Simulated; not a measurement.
# Layer-resolved density of states of Y/Nb(100)

The density of states of Y/Nb(100), projected onto the atoms of each layer (PBE, 5 × 5 k-points in the plane). Symbols along the top name the layers, the dashed line is the Fermi level. The brightest or darkest 1 % of values share one colour.

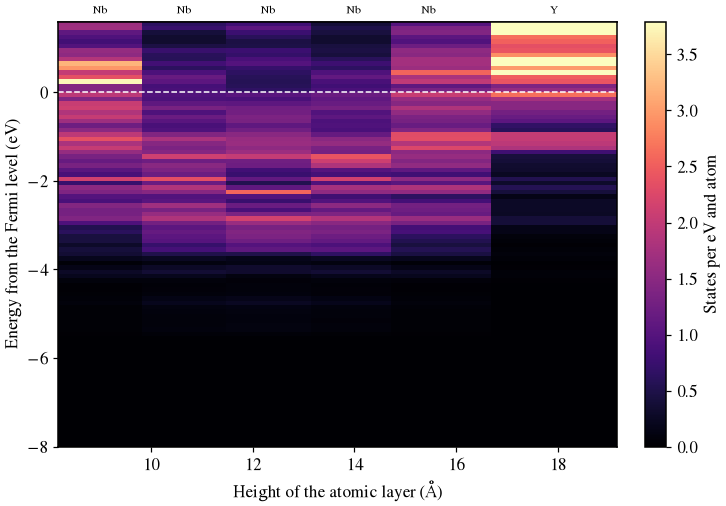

Within 1 eV of the Fermi level the Y layer at 17.9 Å (one atom a cell, where full layers have four) has the most states, 2.31 per eV and atom, and the Nb layers at 10.7, 12.3 and 14.0 Å the fewest, 0.91. There is one Y atom to 43.6 Å² of surface. Y sits on the upper face alone, on top of metal atoms; whether it would rather sit elsewhere isn't told here. The lower face is bare. Only some of the empty bands were computed, so the map stops below the last of them and may lack states near its top.

The run (relaxation of atoms and DOS, PBE, YNb20, 21 atoms, k-mesh 5×5×1, cutoff 420 eV) took 4.1 min on 4 threads of Intel Xeon Gold 6455B (Sapphire Rapids), shared host.
